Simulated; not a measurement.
# The band structure of GaS

A single layer of GaS with a hexagonal cell, 4.6 Å from its lowest to its highest nuclei, a = 3.592 Å in the plane. The bands below were taken from a PBE calculation by the program (a plane-wave cutoff of 420 eV and 6 × 6 × 1 k-points). Dots are the computed points. Zero is the top of the valence band.

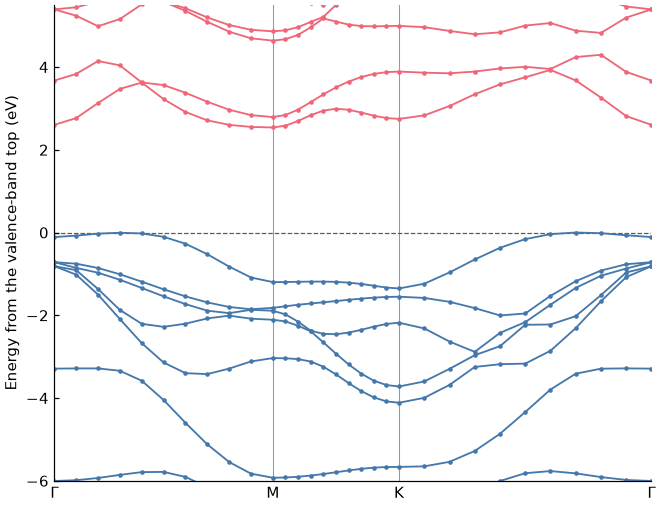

Along this path the valence-band top lies between Γ and K (about 30 % of the way from Γ) and the conduction-band bottom at M. That makes an indirect gap of 2.54 eV. Vertical transitions start at 2.71 eV, at Γ. Another maximum, between Γ and M (about 30 % of the way from Γ), lies only 5 meV lower. Gaps from PBE tend to fall short of measured ones, often by a third or more.

| point | highest filled (eV) | lowest empty (eV) | difference (eV) |
| --- | --- | --- | --- |
| Γ | −0.11 | 2.60 | 2.71 |
| M | −1.20 | 2.54 | 3.74 |
| K | −1.35 | 2.75 | 4.10 |

Run time: 4.2 s on 8 threads of Arm Neoverse V1, shared host (SCF and bands, PBE, GaS, 4 atoms, k-mesh 6×6×1, cutoff 420 eV).
